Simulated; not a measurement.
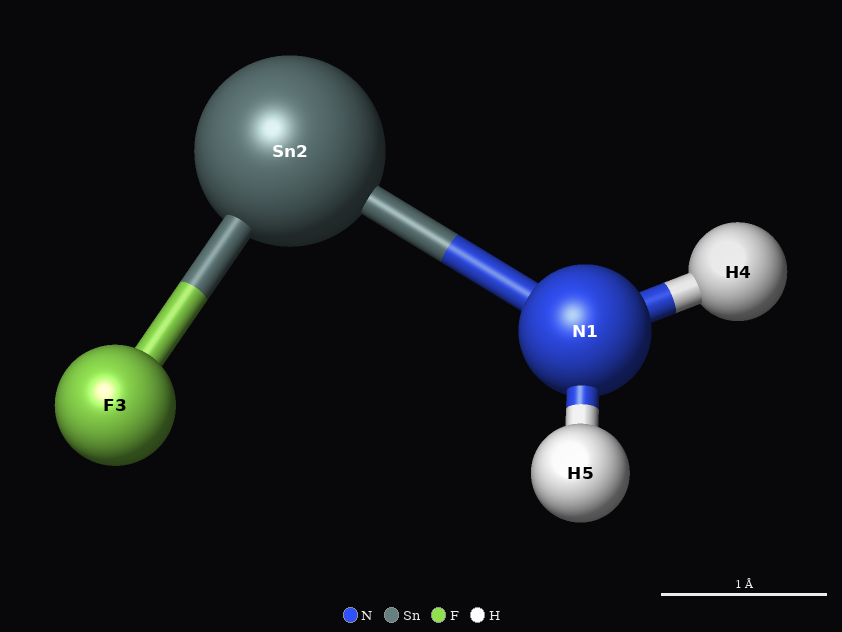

Figure made from data computed with an electronic-structure code.

The atoms are numbered. Geometry: atoms displaced at random (about 0.09 Å) from a stationary point of PBE0-D4.

Question: What is the geometry at N1?

Answer: N1 has 3 neighbours (Sn2 at 2.12, H4 at 1.02, H5 at 0.92 Å); the arrangement is trigonal planar.

Question: Describe the coordination of atom 2.

Answer: Sn2 has 2 neighbours (N1 at 2.12, F3 at 1.97 Å); the arrangement is bent.

Time and hardware: the PBE-D4/def2-TZVPP run behind this (5 atoms in its input) took 2.6 s on 2 threads (processor not recorded). The program was a development build.
